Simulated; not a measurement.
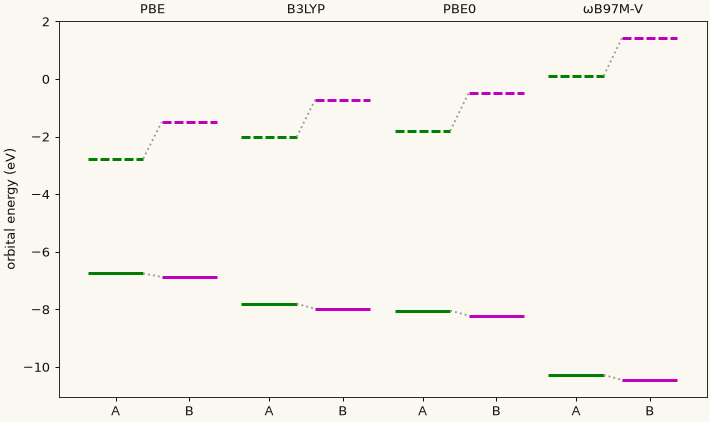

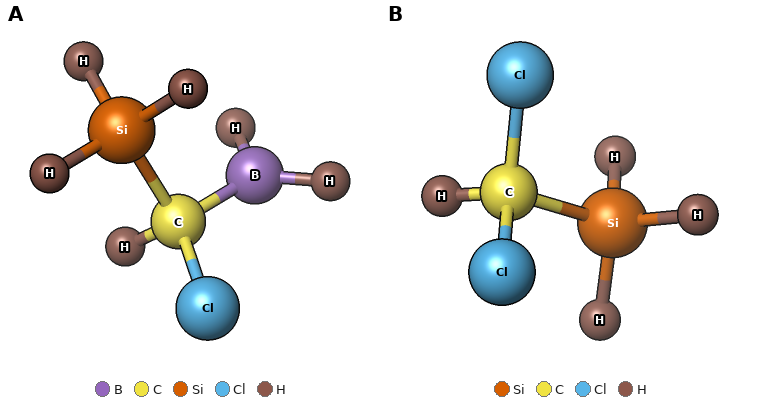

One change: A, CH₆BClSi (SMILES B[C@H]([SiH3])Cl), becomes B, CH₄Cl₂Si (SMILES [SiH3]C(Cl)Cl). BH₂ on C is replaced by Cl. HOMO (solid) and LUMO (dashed) computed in def2-TZVPP at PBE0-D4/def2-TZVP geometries, both minima by their frequencies, gas phase. Empty levels above zero depend strongly on the basis.

Question: What does the change do to HOMO and LUMO?

Answer: PBE: the HOMO falls by 0.12 eV, the LUMO rises by 1.27 eV, and the separation goes from 3.98 to 5.38 eV. B3LYP: the HOMO falls by 0.18 eV, the LUMO rises by 1.29 eV, and the separation goes from 5.79 to 7.26 eV. PBE0: the HOMO falls by 0.17 eV, the LUMO rises by 1.32 eV, and the separation goes from 6.24 to 7.73 eV. ωB97M-V: the HOMO falls by 0.17 eV, the LUMO rises by 1.32 eV, and the separation goes from 10.39 to 11.88 eV.

Question: Do the functionals agree on the effect?

Answer: They agree on the direction for both levels; the HOMO shift lies between −0.18 and −0.12 eV and the LUMO shift between 1.27 and 1.32 eV, while the separations themselves differ by up to 6.5 eV between functionals.
